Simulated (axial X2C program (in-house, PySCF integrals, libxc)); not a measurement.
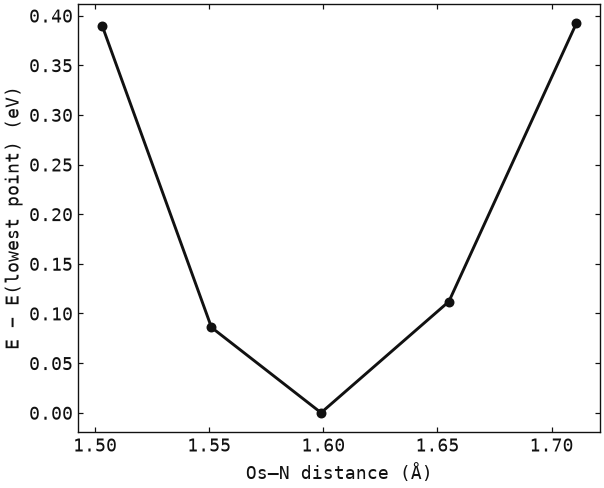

**Figure 1.** Energy at 5 bond lengths, for one set of occupations held fixed; the line joins the points. A polynomial of degree 3 through 5 points gives rₑ = 1.597 Å, ωₑ = 1241 cm⁻¹ and Bₑ = 0.5064 cm⁻¹. The minimum lies 5.93 eV below Os⁻ + N, each computed as one determinant at the same level.

## Relativistic diatomic calculation for OsN⁻

- system: OsN⁻, single determinant with Ω = 0.
- method: PBE0, two-component X2C with atomic mean-field Coulomb and Gaunt terms, Os dyall-acv3z, N dyall-av3z (cores contracted) (axial X2C program (in-house, PySCF integrals, libxc))

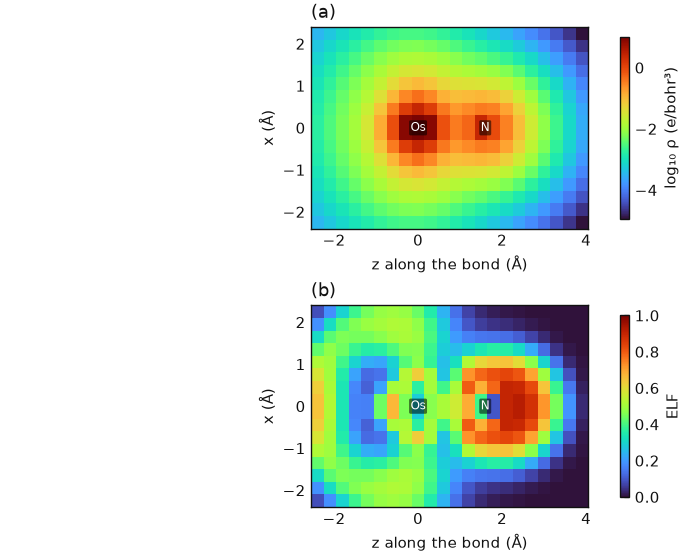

**Figure 2.** (a) electron density on a logarithmic scale; (b) electron localisation function, in a plane that holds the axis, at 1.60 Å, on points 0.3 Å apart (one half computed, the other mirrored); the structure near the nuclei is finer than these points.

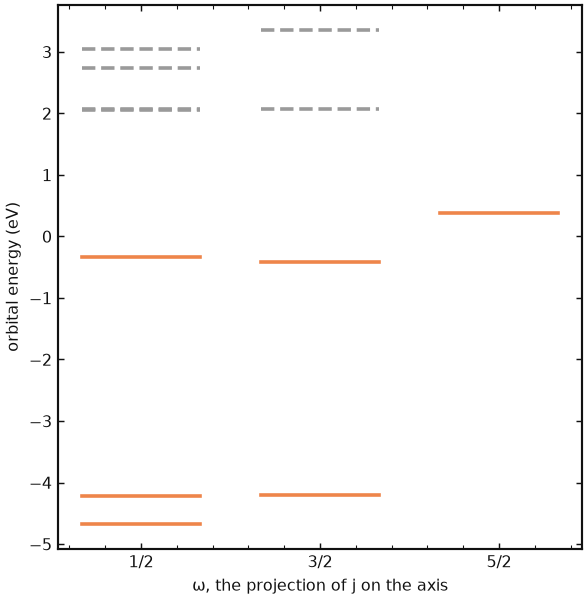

**Figure 3.** Orbital energies near the frontier at 1.60 Å, filled (solid) and empty (dashed); the Kramers partners at −ω are degenerate and not drawn. The highest filled spinor (5/2; 95 % Os d, 3 % N d) lies at 0.39 eV, the lowest empty one (1/2; 98 % Os p) at 2.05 eV. A filled level above zero is held only by the finite basis .

These pictures come from the run below.

Input:
```
{"zs": [76, 7], "q": -1, "bas": ["dyall-acv3z", "dyall-av3z"], "levels": ["PBE0", "HF", "PBE50"], "cc": true, "r0": 1.76, "thr": -2.0, "nmax": 90, "npts": 10, "nst": 2, "ntry": 6}
```

The line is the task of a batch: nuclear charges, charge, bases, the levels to run, a first guess of the distance and further settings. This report covers PBE0 with spin-orbit coupling. The log is that of the reference distance 1.599 Å, started from orbitals converged before.

Launched within a batch (the task file carries these settings):
```bash
python <driver script> task.json out
```

Log:
```
two-component X2C + atomic mean field  PBE0
basis functions 244  fitting functions 1216  grid points 5074
iter        total energy     max residual
   1     -17310.227820803     2.79e-05
   2     -17310.227820808     1.81e-05
converged
one-electron -24093.49893901  Coulomb 6974.14073341  exact exchange -86.45247654  xc functional -265.07708822  nuclear repulsion 176.06146104  atomic mean-field constant -15.40151150
```

The points of the curve:

| R (Å) | E (hartree) | dipole (D; origin at the first atom, positive when the second is positive) | highest filled (eV) | lowest empty (eV) |
| --- | --- | --- | --- | --- |
| 1.503 | −17310.213495 | −0.93 | 0.46 | 2.05 |
| 1.551 | −17310.224665 | −1.30 | 0.42 | 2.05 |
| 1.599 | −17310.227821 | −1.67 | 0.39 | 2.05 |
| 1.655 | −17310.223705 | −2.07 | 0.34 | 2.05 |
| 1.711 | −17310.213399 | −2.45 | 0.29 | 2.05 |

Summary:

- outcome: converged; a filled level lies above zero
- bond length rₑ: 1.597 Å
- ωₑ: 1241 cm⁻¹
- energy at the minimum: −17310.22782 hartree
- depth below the fragments: 5.93 eV
- hardware: 1 thread of Arm Neoverse V1, 24 GiB of memory available, shared host
- wall time: 15 s
- peak memory: 0.91 GiB

Notes:

The highest filled level (PBE0, up to 0.46 eV) lies above zero. That is common for anions, where the functional's self-interaction leaves the outer electrons unbound; only the finite basis holds them, so such levels depend on it. Caveats: 5 of the 10 points asked for were kept.
